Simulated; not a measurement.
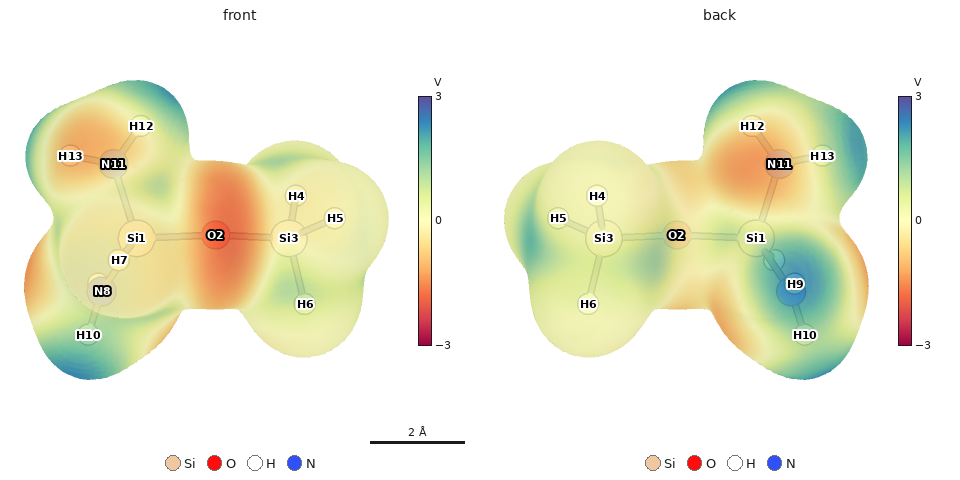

Figure. H$_{8}$N$_{2}$OSi$_{2}$. The molecular electrostatic potential painted on the density surface at 0.004 e/bohr³, seen from the front and from behind; red is negative and blue positive.

The calculation used an electronic-structure code, RKS r2SCAN/6-31G.

Input

```
crystal:
  periodic: [false, false, false]
  atoms:
    - { symbol: Si, position_ang: [0.0, 0.0, 0.0] }
    - { symbol: O, position_ang: [0.0, 0.0, 1.68] }
    - { symbol: Si, position_ang: [-1.3147, -0.4067, 2.6436] }
    - { symbol: H, position_ang: [-2.239, -1.2403, 1.8804] }
    - { symbol: H, position_ang: [-0.8506, -1.1432, 3.8157] }
    - { symbol: H, position_ang: [-1.9987, 0.8095, 3.0733] }
    - { symbol: H, position_ang: [1.3768, 0.0, -0.4862] }
    - { symbol: "N", position_ang: [-0.8572, 1.4851, -0.6061] }
    - { symbol: H, position_ang: [-1.8773, 1.43, -0.8888] }
    - { symbol: H, position_ang: [-0.3367, 2.4058, -0.6766] }
    - { symbol: "N", position_ang: [-0.8572, -1.4851, -0.6061] }
    - { symbol: H, position_ang: [-1.3922, -2.1014, 0.0704] }
    - { symbol: H, position_ang: [-0.8219, -1.7344, -1.6357] }
basis:
  gaussian: { orbitals: "6-31G" }
hamiltonian:
  xc: r2scan
relax:
  f_tol: 0.02
  max_steps: 40
output:
  orbitals: {}
```

Launched as:

```sh
dft run input.yaml --threads 1 --pin off --max-ram 2048MiB --backend cpu --events-out ev --progress --plain --runs-dir out
```

The fields are those of the run's last geometry, not of the input's.

Question: Where is the surface potential most negative and most positive?

Answer: The most negative region (about −1.8 V) lies over O2, the most positive (about +2.3 V) over H9 and H10. O2 is a likely acceptor of a hydrogen bond.

Time and hardware: the r2SCAN/6-31G relaxation behind this (13 atoms in its input) took 79 s on one thread of Arm Neoverse V2, with a peak memory of 0.17 GiB. The host was shared, and the program was a development build.
